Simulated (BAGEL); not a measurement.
# CH5AlO2 (SMILES C[Al](O)O), step by step

We compute the energy (HF/cc-pVDZ), then a single-point energy (NEVPT2(2,2)/cc-pVDZ), then a single-point energy (CASPT2(2,2)/cc-pVDZ) of CH5AlO2. 

The results are computed with BAGEL 1.2.2.

1 further run of the same task is left out (set aside as unsound or not needed).

**1. Starting point**

The species is CH5AlO2 (9 atoms), meant as a singlet with charge 0. As SMILES, `C[Al](O)O`. One bond was lengthened or shortened from a relaxed shape.

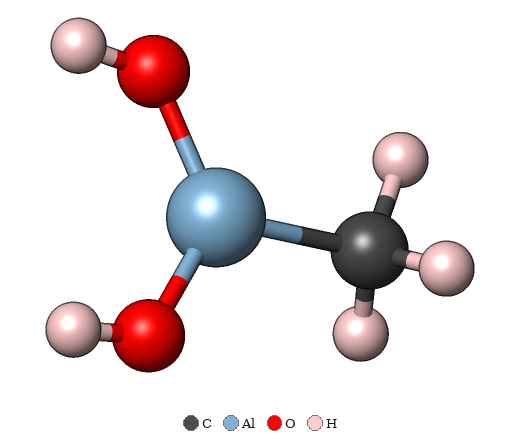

The structure, seen from a chosen angle (carbon dark grey, aluminium light blue, oxygen red, hydrogen pink).

**2. The energy at HF/cc-pVDZ (density fitting with svp-jkfit) (run 1)**

File hf.json:

```json
{ "bagel": [

{
  "title": "molecule",
  "basis": "cc-pvdz.json",
  "df_basis": "svp-jkfit",
  "geometry": [
    { "atom": "C", "xyz": [     0.16667573,     1.88365443,    -2.01942937 ] },
    { "atom": "Al", "xyz": [     0.21168901,    -0.78601835,     0.47447999 ] },
    { "atom": "O", "xyz": [     2.02399306,    -3.37486756,    -0.07798144 ] },
    { "atom": "O", "xyz": [    -1.55038611,    -0.46219488,     3.13617814 ] },
    { "atom": "H", "xyz": [    -0.21478438,     1.13254499,    -3.90577288 ] },
    { "atom": "H", "xyz": [    -1.47521470,     3.52152353,    -1.51884848 ] },
    { "atom": "H", "xyz": [     2.00150531,     2.83112532,    -2.11506841 ] },
    { "atom": "H", "xyz": [     2.19518335,    -4.79112280,     1.02569421 ] },
    { "atom": "H", "xyz": [    -1.64562831,    -1.66349378,     4.47848840 ] }
  ]
},

{ "title": "hf" },

{ "title": "print", "file": "orbitals.molden", "orbitals": true }

]}
```

The basis set cc-pVDZ is read from a file made from the Basis Set Exchange's data (not shown).

Command:

```console
$ BAGEL_NUM_THREADS=1 BAGEL hf.json > hf.out
```

Standard output:

```text
* using 1 threads per process

  ===============================================================
  ===============================================================

  *** Geometry ***

  { "atom" : "C", "xyz" : [      0.166676,      1.883654,     -2.019429 ] },
  { "atom" : "Al", "xyz" : [      0.211689,     -0.786018,      0.474480 ] },
  { "atom" : "O", "xyz" : [      2.023993,     -3.374868,     -0.077981 ] },
  { "atom" : "O", "xyz" : [     -1.550386,     -0.462195,      3.136178 ] },
  { "atom" : "H", "xyz" : [     -0.214784,      1.132545,     -3.905773 ] },
  { "atom" : "H", "xyz" : [     -1.475215,      3.521524,     -1.518848 ] },
  { "atom" : "H", "xyz" : [      2.001505,      2.831125,     -2.115068 ] },
  { "atom" : "H", "xyz" : [      2.195183,     -4.791123,      1.025694 ] },
  { "atom" : "H", "xyz" : [     -1.645628,     -1.663494,      4.478488 ] },

  Number of auxiliary basis functions:      447

  Since a DF basis is specified, we compute 2- and 3-index integrals:
    o Being stored without compression. Storage requirement is 0.026 GB

  Number of basis functions:       85
  Number of electrons      :       40

    * METHOD: MOLECULE                             0.12

  *** RHF ***

  === Nuclear Repulsion ===
   157.7338328089

      * DIIS with orbital gradients will be used.

  === RHF iteration (cc-pvdz.json) ===
      0       -432.14498412          0.02193366           0.03
      1       -432.38524712          0.01491916           0.03
      2       -432.53232373          0.00140141           0.03
      3       -432.53382154          0.00053524           0.03
      4       -432.53400301          0.00008589           0.03
      5       -432.53401173          0.00001867           0.03
      6       -432.53401234          0.00000451           0.03
      7       -432.53401238          0.00000134           0.03
      8       -432.53401238          0.00000052           0.03
      9       -432.53401238          0.00000016           0.03
     10       -432.53401238          0.00000006           0.03
     11       -432.53401238          0.00000002           0.03
     12       -432.53401238          0.00000000           0.03
    * SCF iteration converged.

    * Permanent dipole moment:
           (   -0.061022,     0.591262,    -0.503143) a.u.

    * METHOD: HF                                   0.42

    * METHOD: PRINT                                0.01

  ===============================================================
```

It took 0.7 s on 1 thread of AMD EPYC 9R45 (Zen 5), shared host; peak memory 0.15 GiB.

**3. The energy at NEVPT2(2,2)/cc-pVDZ (density fitting with svp-jkfit) (run 2)**

File calc.json:

```json
{ "bagel" : [

{
  "title" : "molecule",
  "basis" : "cc-pvdz.json",
  "df_basis" : "svp-jkfit",
  "angstrom" : false,
  "geometry" : [
    { "atom" : "C", "xyz" : [  0.16667573,  1.88365443, -2.01942937 ] },
    { "atom" : "Al", "xyz" : [  0.21168901, -0.78601835,  0.47447999 ] },
    { "atom" : "O", "xyz" : [  2.02399306, -3.37486756, -0.07798144 ] },
    { "atom" : "O", "xyz" : [ -1.55038611, -0.46219488,  3.13617814 ] },
    { "atom" : "H", "xyz" : [ -0.21478438,  1.13254499, -3.90577288 ] },
    { "atom" : "H", "xyz" : [ -1.47521470,  3.52152353, -1.51884848 ] },
    { "atom" : "H", "xyz" : [  2.00150531,  2.83112532, -2.11506841 ] },
    { "atom" : "H", "xyz" : [  2.19518335, -4.79112280,  1.02569421 ] },
    { "atom" : "H", "xyz" : [ -1.64562831, -1.66349378,  4.47848840 ] }
  ]
},
{ "title" : "hf" },
{ "title" : "nevpt2", "nstate" : 1, "nact" : 2, "nclosed" : 19, "active" : [16, 25], "maxiter" : 200, "natocc" : true, "ncore" : 8 },
{ "title" : "print", "file" : "orbitals.molden", "orbitals" : true }

]}
```

The basis set cc-pVDZ is read from a file made from the Basis Set Exchange's data (not shown).

Command:

```console
$ BAGEL_NUM_THREADS=1 BAGEL calc.json > calc.out
```

Standard output:

```text
* using 1 threads per process

  ===============================================================
  ===============================================================

  *** Geometry ***

  { "atom" : "C", "xyz" : [      0.166676,      1.883654,     -2.019429 ] },
  { "atom" : "Al", "xyz" : [      0.211689,     -0.786018,      0.474480 ] },
  { "atom" : "O", "xyz" : [      2.023993,     -3.374868,     -0.077981 ] },
[... 5 lines of this table left out ...]
  { "atom" : "H", "xyz" : [     -1.645628,     -1.663494,      4.478488 ] },

  Number of auxiliary basis functions:      447

  Since a DF basis is specified, we compute 2- and 3-index integrals:
    o Being stored without compression. Storage requirement is 0.026 GB

[... 18 lines left out ...]
    * SCF iteration converged.
[... 1 line left out ...]
    * Permanent dipole moment:
[... 28 lines left out ...]
    * Second-order optimization converged. *

     guess   0:   closed 1.                   open ..

  === FCI iteration ===

      0  0      -432.53367191     8.16e-02      0.00
      1  0      -432.55345575     7.49e-04      0.00
      2  0 *    -432.55345848     2.96e-16      0.00

     * ci vector, state   0, <S^2> = 0.0000
       2.     0.9927351468
       .2    -0.1203201074

  === DF-NEVPT2 calculation ===

    * 3-index integral transformation done
    * assembly done

      NEVPT2 correlation energy:   -0.5705678519      0.10

          (+0)     -0.5166953112
          (+0)'    -0.0156377942
          (+1)     -0.0040882687
          (+1)'    -0.0000000000
          (+2)     -0.0002683719
          (-1)     -0.0254409964
          (-1)'     0.0000000000
          (-2)     -0.0084371096

      NEVPT2 total energy:       -433.1240263298

    * METHOD: NEVPT2                               1.40

    * METHOD: PRINT                                0.01

  ===============================================================
```

Wall time 2.1 s (1 thread of AMD EPYC 9R45 (Zen 5), shared host); peak memory 0.15 GiB.

**4. The energy at CASPT2(2,2)/cc-pVDZ (density fitting with svp-jkfit) (run 3)**

File input.json:

```json
{ "bagel": [

{
  "title": "molecule",
  "basis": "cc-pvdz.json",
  "df_basis": "svp-jkfit",
  "geometry": [
    { "atom": "C", "xyz": [  0.16667573,  1.88365443, -2.01942937 ] },
    { "atom": "Al", "xyz": [  0.21168901, -0.78601835,  0.47447999 ] },
    { "atom": "O", "xyz": [  2.02399306, -3.37486756, -0.07798144 ] },
    { "atom": "O", "xyz": [ -1.55038611, -0.46219488,  3.13617814 ] },
    { "atom": "H", "xyz": [ -0.21478438,  1.13254499, -3.90577288 ] },
    { "atom": "H", "xyz": [ -1.47521470,  3.52152353, -1.51884848 ] },
    { "atom": "H", "xyz": [  2.00150531,  2.83112532, -2.11506841 ] },
    { "atom": "H", "xyz": [  2.19518335, -4.79112280,  1.02569421 ] },
    { "atom": "H", "xyz": [ -1.64562831, -1.66349378,  4.47848840 ] }
  ]
},
{ "title": "hf" },
{ "title": "casscf", "nstate": 1, "nact": 2, "nclosed": 19, "active": [16, 25], "maxiter": 200, "natocc": true },
{ "title": "print", "file": "orbitals.molden", "orbitals": true },
{ "title": "smith", "method": "caspt2", "ms": true, "xms": true, "sssr": true, "shift": 0.2, "shift_imag": true, "ncore": 8 }

]}
```

The basis set cc-pVDZ is read from a file made from the Basis Set Exchange's data (not shown).

Command:

```console
$ BAGEL_NUM_THREADS=1 BAGEL input.json > input.out
```

Standard output:

```text
* using 1 threads per process

  ===============================================================
  ===============================================================

  *** Geometry ***

  { "atom" : "C", "xyz" : [      0.166676,      1.883654,     -2.019429 ] },
  { "atom" : "Al", "xyz" : [      0.211689,     -0.786018,      0.474480 ] },
  { "atom" : "O", "xyz" : [      2.023993,     -3.374868,     -0.077981 ] },
[... 5 lines of this table left out ...]
  { "atom" : "H", "xyz" : [     -1.645628,     -1.663494,      4.478488 ] },

  Number of auxiliary basis functions:      447

  Since a DF basis is specified, we compute 2- and 3-index integrals:
    o Being stored without compression. Storage requirement is 0.026 GB

[... 18 lines left out ...]
    * SCF iteration converged.
[... 1 line left out ...]
    * Permanent dipole moment:
[... 27 lines left out ...]
    * Second-order optimization converged. *
[... 9 lines left out ...]
     * ci vector, state   0, <S^2> = 0.0000
[... 16 lines left out ...]
    * Zeroth order energy : state  0       -1.0293046806
[... 4 lines left out ...]
       #      aibj      arbs      arbi      airj      risj      airs      arst      rist         Etot      error   time
[... 2 lines left out ...]
       0  -0.51543  -0.01015  -0.02600  -0.00447  -0.00038  -0.01354  -0.00000  -0.00000   -0.5699652  0.0014449   0.05
       1  -0.51561  -0.01021  -0.02612  -0.00458  -0.00041  -0.01392  -0.00000  -0.00000   -0.5708572  0.0002738   0.04
       2  -0.51563  -0.01021  -0.02611  -0.00458  -0.00042  -0.01394  -0.00000  -0.00000   -0.5708939  0.0000572   0.04
       3  -0.51563  -0.01021  -0.02611  -0.00458  -0.00042  -0.01394  -0.00000  -0.00000   -0.5708952  0.0000126   0.04
       4  -0.51563  -0.01021  -0.02611  -0.00458  -0.00042  -0.01394  -0.00000  -0.00000   -0.5708953  0.0000025   0.04
       5  -0.51563  -0.01021  -0.02611  -0.00458  -0.00042  -0.01394  -0.00000   0.00000   -0.5708953  0.0000005   0.05

      ------------------------------------------------------------------------------------------------------------------

    * CASPT2 energy : state  0     -433.1267613904
        w/o shift correction       -433.1243537940
        reference weight              0.8549015487

    * METHOD: SMITH                                0.38

  ===============================================================
```

Run time: 2.4 s. Hardware: 1 thread of AMD EPYC 9R45 (Zen 5), shared host; peak memory 0.19 GiB.

**5. Summary of results**

| quantity | value |
| --- | --- |
| run 1, HF/cc-pVDZ: total energy | -432.53401 Eh |
| run 1, HF/cc-pVDZ: dipole moment | 1.98 D |
| run 1, HF/cc-pVDZ: HOMO energy | -11.71 eV |
| run 1, HF/cc-pVDZ: LUMO energy | 3.28 eV |
| run 1, HF/cc-pVDZ: HOMO–LUMO gap | 15.00 eV |
| run 2, NEVPT2(2,2)/cc-pVDZ: total energy | -433.12403 Eh |
| run 3, CASPT2(2,2)/cc-pVDZ: total energy | -433.12676 Eh |
